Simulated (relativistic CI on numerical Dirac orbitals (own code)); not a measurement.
# Run report: Cu³⁺, relativistic CI calculation

System: Cu³⁺.
Method: charge-transfer multiplet model of a cubic metal-ligand cluster with up to 2 ligand holes, Slater and spin-orbit integrals from Dirac-Coulomb-Breit ions, Slater integrals scaled by 0.8 (relativistic CI on numerical Dirac orbitals, in-house).

## Input file
```
cluster ion=Cu3+ d8 ligand_holes=2 slater_scale=0.8
Delta=2.5 Udd=8.2 Upd=10.1 tenDq=1.7 tenDqL=1.4 Veg=1.6 Vt2g=-0.84 red=1
spectrum xps 2p T=300 lorentz=0.6 gauss=0.8
```

Launched within a batch (the task file carries these settings):
```bash
python <driver script> task.json out
```

The program writes its results to a structured record and prints no log; tables and figures of this report are taken from that record.

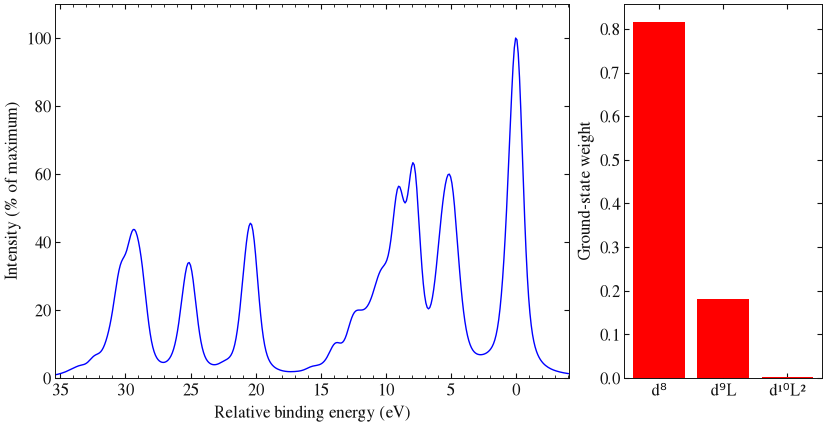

**Figure 1.** 2p photoemission of nominal Cu³⁺ (d⁸) with Δ = 2.5, U_dd = 8.2, U_pd = 10.1, 10Dq = 1.7 (ligand 1.4), V(eg) = 1.6, V(t2g) = −0.84 eV, final-state hopping scaled by 1. Charge-transfer multiplet model of a cubic metal–ligand cluster, up to 2 ligand holes (L), atomic integrals computed for Dirac–Coulomb–Breit ions and scaled by 0.8, 300 K, Voigt broadening (Lorentzian 0.6 eV, Gaussian 0.8 eV). Energies are counted from the highest peak in the lower part of the range. The main maxima lie at 0.0 eV (100), 5.1 eV (60), 7.9 eV (63), 9.0 eV (56), 20.4 eV (46), 25.1 eV (34) and 29.4 eV (44), heights in % of the largest. The features below about 17 eV belong to the 2p₃/₂ hole, those above mostly to the 2p₁/₂ hole. The ground state is 82 % d⁸ and 18 % d⁹L, with 8.19 d electrons and S = 1.00.

## Key numbers

- outcome: converged
- hardware: 1 CPU thread, shared host
- CPU time: 1.3 s
